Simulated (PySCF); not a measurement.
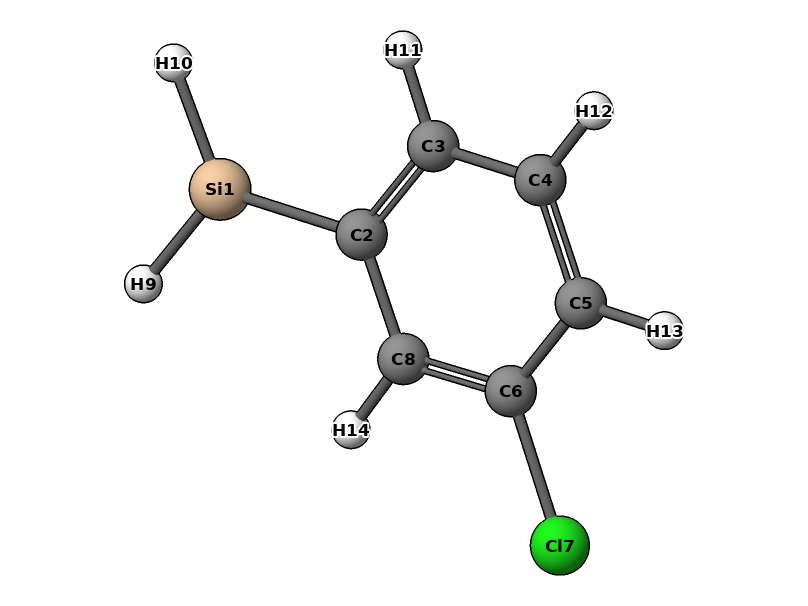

The questions are on Mulliken spin populations. The species is neutral and a spin doublet. The computed structure is the end point of a GFN2-xTB optimisation. No frequency run is at hand to confirm it as a minimum. Properties computed with UKS B3LYP, pcH-1 on C Cl H Si, non-relativistic (PySCF 2.14.0).

Question: Which atom carries the largest spin population?

Answer: Si1 (0.97 e).

Question: Which atom has the lowest spin population?

Answer: C2 (−0.11 e); a negative value comes from spin polarisation.

Give the Mulliken spin populations atom by atom.

```csv
atom,value (e)
Si1,0.97
C2,−0.11
C3,0.11
C4,−0.07
C5,0.14
C6,−0.06
Cl7,0.00
C8,0.11
H9,−0.04
H10,−0.04
H11,−0.01
H12,0.00
H13,−0.01
H14,−0.01
```

Mulliken values depend strongly on the basis set. The geometry is semi-empirical. Around Si such bond lengths and angles can be off by a tenth of an ångström or more and by several degrees, and values that hang on the shape move with them.

Run time: the PySCF run behind this (14 atoms in its input) took 42 s of wall time on one thread of AMD EPYC 9R45, with a peak memory of 0.97 GiB. The host was shared with other jobs, which can slow a run.
